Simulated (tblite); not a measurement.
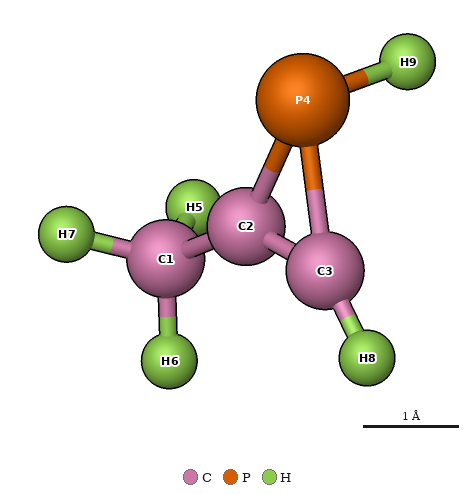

Fig. 1: The structure as given in the input (ball-and-stick view, seen at a tilt; atoms are numbered from 1 in the order of the input). Bond lengths as drawn: C–C 1.32 to 1.43 Å, C–H 1.06 to 1.10 Å, C–P 1.77 to 1.81 Å and H–P 1.40 Å.

Geometry relaxation, with input and output: C$_{3}$H$_{5}$P

C$_{3}$H$_{5}$P, computed with GFN2-xTB geometry optimisation, gas phase (tblite 0.8.0).

**Output**
```
step      E/eV     max force
  0    -309.95713    1.967
  1    -310.03667    0.889
  2    -310.05205    0.954
  3    -310.06203    0.349
  4    -310.06744    0.280
  5    -310.07677    0.318
  6    -310.07985    0.193
  7    -310.08268    0.127
  8    -310.08389    0.134
  9    -310.08471    0.095
 10    -310.08542    0.077
 11    -310.08616    0.088
 12    -310.08671    0.071
 13    -310.08713    0.073
 14    -310.08755    0.079
 15    -310.08802    0.095
 16    -310.08843    0.073
 17    -310.08866    0.034
 18    -310.08876    0.026
 19    -310.08882    0.031
 20    -310.08887    0.028
 21    -310.08891    0.019
 22    -310.08894    0.017
 23    -310.08895    0.012
 24    -310.08897    0.011
 25    -310.08898    0.010
```

**Trajectory as extended XYZ (Å, eV, eV/Å), 12 of the 26 frames kept, from step=0 to step=25**
```
9
Properties=species:S:1:pos:R:3:forces:R:3 step=0 energy=-309.95713
C    -1.2774    0.0457    0.0188   -1.6880   0.0600  -0.2480
C     0.1388   -0.0851    0.1541    0.3060  -0.8280  -0.7230
C     1.2040   -0.7760   -0.2067   -0.7510  -0.0080  -0.2340
P     1.5873    0.5860    0.9254    1.4590   0.4400   1.2430
H    -1.5460    1.0356   -0.3637    0.0520  -0.0260   0.0720
H    -1.6921   -0.7012   -0.6728    0.1590   0.0950   0.1140
H    -1.7883   -0.0757    0.9793    0.1050   0.0580  -0.0180
H     1.4599   -1.5889   -0.8400    0.3470  -0.1360   0.0770
H     1.9274    1.5655   -0.0197    0.0120   0.3450  -0.2820
9
Properties=species:S:1:pos:R:3:forces:R:3 step=2 energy=-310.05205
C    -1.3138    0.0474    0.0134   -0.0840   0.0470   0.0100
C     0.1292   -0.0991    0.1383    0.6920  -0.2250  -0.0420
C     1.1936   -0.7821   -0.2167   -0.5850   0.6600   0.3640
P     1.6282    0.5950    0.9570    0.0210  -0.3790  -0.3040
H    -1.5461    1.0377   -0.3627   -0.1260   0.1610  -0.0400
H    -1.6905   -0.7014   -0.6724   -0.1770  -0.1310  -0.1360
H    -1.7872   -0.0742    0.9815   -0.1140   0.0180   0.1410
H     1.4724   -1.5928   -0.8365    0.3640  -0.2260  -0.0330
H     1.9277    1.5754   -0.0270    0.0080   0.0750   0.0400
9
Properties=species:S:1:pos:R:3:forces:R:3 step=5 energy=-310.07677
C    -1.3249    0.0499    0.0124    0.0480   0.0020   0.0180
C     0.1307   -0.0968    0.1414   -0.2700   0.0420  -0.0090
C     1.1835   -0.7748   -0.2212    0.1090  -0.2070  -0.2150
P     1.6483    0.5709    0.9419    0.0560   0.0510  -0.0160
H    -1.5582    1.0488   -0.3644   -0.0550  -0.1160   0.0490
H    -1.7057   -0.7075   -0.6797   -0.0210   0.1450   0.1190
H    -1.7961   -0.0711    0.9906   -0.0100   0.0360  -0.1200
H     1.5073   -1.5969   -0.8232    0.1220   0.0700   0.1220
H     1.9286    1.5836   -0.0230    0.0220  -0.0220   0.0520
9
Properties=species:S:1:pos:R:3:forces:R:3 step=7 energy=-310.08268
C    -1.3289    0.0515    0.0130    0.0320   0.0100   0.0240
C     0.1257   -0.0970    0.1409    0.0420  -0.0840  -0.0850
C     1.1789   -0.7765   -0.2316   -0.0370   0.0370  -0.0340
P     1.6592    0.5608    0.9326   -0.0760   0.0540   0.0390
H    -1.5675    1.0483   -0.3626   -0.0260  -0.0630   0.0310
H    -1.7147   -0.7027   -0.6770   -0.0160   0.0890   0.0780
H    -1.8015   -0.0676    0.9889   -0.0150   0.0210  -0.0520
H     1.5320   -1.5969   -0.8113    0.0670  -0.0360  -0.0020
H     1.9305    1.5862   -0.0182    0.0290  -0.0290   0.0010
9
Properties=species:S:1:pos:R:3:forces:R:3 step=9 energy=-310.08471
C    -1.3275    0.0525    0.0147   -0.0160   0.0060   0.0070
C     0.1248   -0.1003    0.1368    0.0610  -0.0300  -0.0510
C     1.1778   -0.7767   -0.2377    0.0370   0.0430   0.0100
P     1.6572    0.5605    0.9312   -0.0880   0.0060   0.0350
H    -1.5719    1.0449   -0.3604   -0.0030   0.0440   0.0000
H    -1.7189   -0.6965   -0.6720   -0.0430  -0.0190  -0.0110
H    -1.8041   -0.0654    0.9858   -0.0110   0.0070   0.0530
H     1.5433   -1.5983   -0.8072    0.0430  -0.0410  -0.0240
H     1.9328    1.5851   -0.0165    0.0200  -0.0160  -0.0200
9
Properties=species:S:1:pos:R:3:forces:R:3 step=11 energy=-310.08616
C    -1.3271    0.0534    0.0164   -0.0350  -0.0090  -0.0210
C     0.1261   -0.1043    0.1299   -0.0500   0.0250  -0.0170
C     1.1821   -0.7757   -0.2423    0.0810  -0.0330   0.0040
P     1.6486    0.5624    0.9338   -0.0220  -0.0020  -0.0030
H    -1.5746    1.0451   -0.3585    0.0240   0.0570   0.0010
H    -1.7246   -0.6928   -0.6686   -0.0490  -0.0480  -0.0350
H    -1.8060   -0.0632    0.9870    0.0360   0.0040   0.0580
H     1.5532   -1.6015   -0.8061    0.0140   0.0230   0.0090
H     1.9359    1.5825   -0.0168    0.0010  -0.0170   0.0030
9
Properties=species:S:1:pos:R:3:forces:R:3 step=14 energy=-310.08755
C    -1.3314    0.0533    0.0151    0.0130  -0.0100  -0.0210
C     0.1248   -0.1081    0.1196   -0.0120  -0.0120  -0.0200
C     1.1889   -0.7753   -0.2444   -0.0640  -0.0030   0.0270
P     1.6395    0.5632    0.9353    0.0020   0.0020  -0.0080
H    -1.5746    1.0502   -0.3560    0.0250  -0.0320   0.0130
H    -1.7364   -0.6935   -0.6683   -0.0300   0.0190   0.0170
H    -1.8025   -0.0603    0.9930    0.0720   0.0030  -0.0330
H     1.5663   -1.6020   -0.8034    0.0050   0.0370   0.0150
H     1.9389    1.5786   -0.0161   -0.0100  -0.0030   0.0100
9
Properties=species:S:1:pos:R:3:forces:R:3 step=16 energy=-310.08843
C    -1.3336    0.0522    0.0120    0.0260   0.0040  -0.0020
C     0.1216   -0.1106    0.1113    0.0440  -0.0080   0.0010
C     1.1894   -0.7763   -0.2433   -0.0700   0.0130   0.0180
P     1.6334    0.5634    0.9352   -0.0160  -0.0080   0.0230
H    -1.5720    1.0519   -0.3534   -0.0020  -0.0320  -0.0090
H    -1.7479   -0.6934   -0.6675   -0.0180   0.0350   0.0210
H    -1.7930   -0.0582    0.9953    0.0360  -0.0070  -0.0280
H     1.5756   -1.5985   -0.8001    0.0120  -0.0120  -0.0130
H     1.9399    1.5755   -0.0147   -0.0120   0.0160  -0.0110
9
Properties=species:S:1:pos:R:3:forces:R:3 step=18 energy=-310.08876
C    -1.3327    0.0519    0.0107    0.0050   0.0090   0.0020
C     0.1211   -0.1113    0.1083    0.0110   0.0100   0.0100
C     1.1880   -0.7774   -0.2426    0.0100  -0.0140   0.0010
P     1.6297    0.5638    0.9364   -0.0020  -0.0040   0.0110
H    -1.5709    1.0510   -0.3529   -0.0120   0.0050  -0.0220
H    -1.7531   -0.6916   -0.6660   -0.0090   0.0100   0.0000
H    -1.7873   -0.0578    0.9950    0.0080  -0.0090   0.0110
H     1.5792   -1.5973   -0.7994    0.0060  -0.0160  -0.0110
H     1.9396    1.5747   -0.0146   -0.0170   0.0090  -0.0020
9
Properties=species:S:1:pos:R:3:forces:R:3 step=20 energy=-310.08887
C    -1.3320    0.0524    0.0105   -0.0040   0.0060   0.0010
C     0.1219   -0.1109    0.1082   -0.0100  -0.0020  -0.0050
C     1.1880   -0.7786   -0.2422    0.0250  -0.0130   0.0000
P     1.6287    0.5637    0.9375    0.0110   0.0010  -0.0080
H    -1.5714    1.0509   -0.3542   -0.0060   0.0090  -0.0100
H    -1.7549   -0.6902   -0.6655    0.0020   0.0010  -0.0020
H    -1.7851   -0.0583    0.9954    0.0030   0.0010   0.0110
H     1.5801   -1.5981   -0.8001   -0.0040  -0.0010   0.0020
H     1.9381    1.5752   -0.0146   -0.0170  -0.0010   0.0120
9
Properties=species:S:1:pos:R:3:forces:R:3 step=23 energy=-310.08895
C    -1.3320    0.0533    0.0103    0.0040  -0.0010  -0.0010
C     0.1223   -0.1116    0.1069    0.0040  -0.0080  -0.0080
C     1.1892   -0.7799   -0.2416   -0.0060   0.0070  -0.0010
P     1.6289    0.5632    0.9374   -0.0020  -0.0050  -0.0010
H    -1.5722    1.0515   -0.3559    0.0030  -0.0030   0.0070
H    -1.7565   -0.6891   -0.6652    0.0060  -0.0010   0.0030
H    -1.7827   -0.0582    0.9966    0.0020   0.0100  -0.0050
H     1.5813   -1.5988   -0.8002   -0.0020  -0.0020   0.0030
H     1.9353    1.5756   -0.0135   -0.0090   0.0040   0.0030
9
Properties=species:S:1:pos:R:3:forces:R:3 step=25 energy=-310.08898
C    -1.3317    0.0535    0.0102    0.0030  -0.0020  -0.0020
C     0.1224   -0.1123    0.1059    0.0030   0.0050   0.0050
C     1.1897   -0.7801   -0.2417   -0.0050   0.0000  -0.0090
P     1.6288    0.5628    0.9373   -0.0070  -0.0040   0.0060
H    -1.5723    1.0516   -0.3560    0.0060   0.0000   0.0040
H    -1.7566   -0.6889   -0.6649    0.0000  -0.0060   0.0000
H    -1.7819   -0.0573    0.9967    0.0010   0.0080  -0.0010
H     1.5814   -1.5991   -0.7999    0.0020  -0.0070  -0.0020
H     1.9336    1.5760   -0.0128   -0.0050   0.0060  -0.0020
```

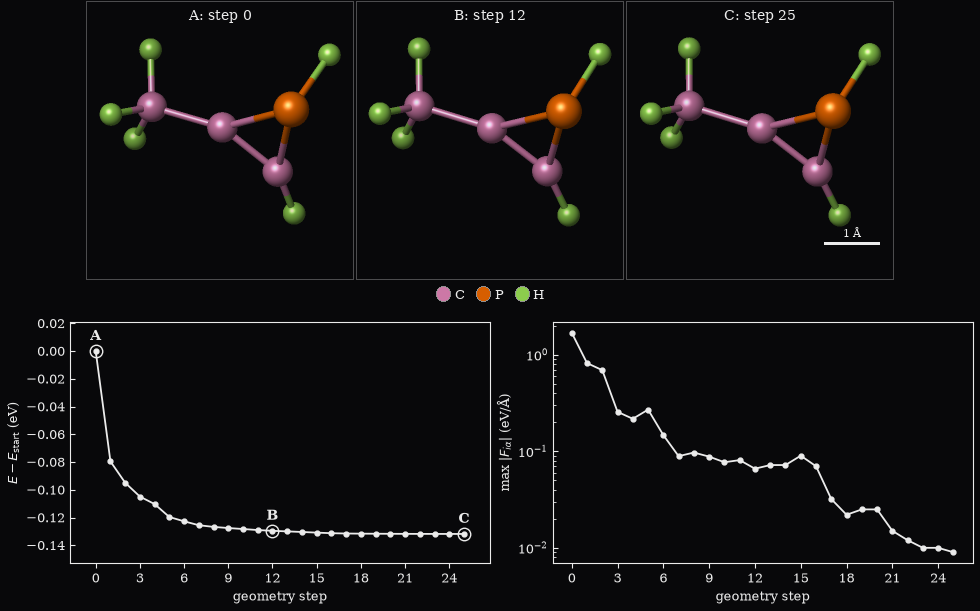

Fig. 2: Frames of the relaxation (ball-and-stick view, seen at a tilt) above the curves, on which the letters mark them (steps are counted from 0).

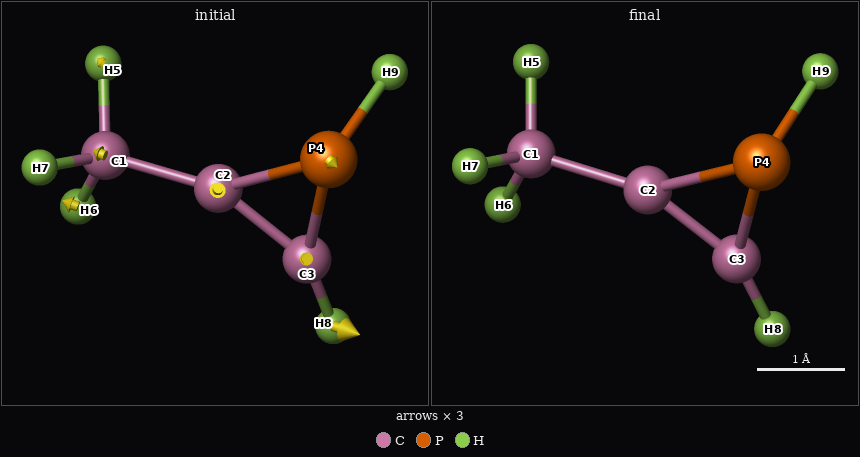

Fig. 3: Before (left) and after (right) the relaxation, at one scale (ball-and-stick view, seen at a tilt). The yellow arrows give the displacements, magnified 3 times. Over 25 geometry steps the energy falls by 0.132 eV. The largest force component goes from 1.7 to 0.009 eV/Å. The atom that moves furthest after the best rigid fit is H8 (0.13 Å). By element the largest moves are H 0.13 Å, C 0.06 Å, P 0.05 Å. Among the contacts that change: C2–P4 1.773 → 1.848 Å, C1–C2 1.429 → 1.467 Å, C3–P4 1.812 → 1.840 Å, P4–H9 1.403 → 1.422 Å. Among the angles that change: P4–C3–H8 153.8° → 144.0°, C2–C3–H8 139.3° → 146.4°, C1–C2–C3 145.3° → 148.3°. (Atoms are counted from 1 in the order of the input.)

This output came from the following input.

**Input**
```
{"job": {"kind": "relax", "xc": "GFN2-xTB", "basis": "xTB"}, "charge": 0, "multiplicity": 1}
C     -1.277400     0.045700     0.018800
C      0.138800    -0.085100     0.154100
C      1.204000    -0.776000    -0.206700
P      1.587300     0.586000     0.925400
H     -1.546000     1.035600    -0.363700
H     -1.692100    -0.701200    -0.672800
H     -1.788300    -0.075700     0.979300
H      1.459900    -1.588900    -0.840000
H      1.927400     1.565500    -0.019700
```

The first line tells a small driver script what to run in tblite; the rest is the geometry in Å.

Launch command:
```bash
OMP_NUM_THREADS=1 python <driver script> task.json out
```

**Results in brief**

| quantity | value |
| --- | --- |
| outcome | converged |
| total energy | −310.0890 eV |
| hardware | 1 CPU thread, shared host |
| peak memory | 0.18 GiB |

Cost: the GFN2-xTB geometry optimisation behind this (9 atoms in its input) needed 0.12 s (wall time) on one thread of Arm Neoverse N1. The machine was shared with other jobs, which can slow a run.
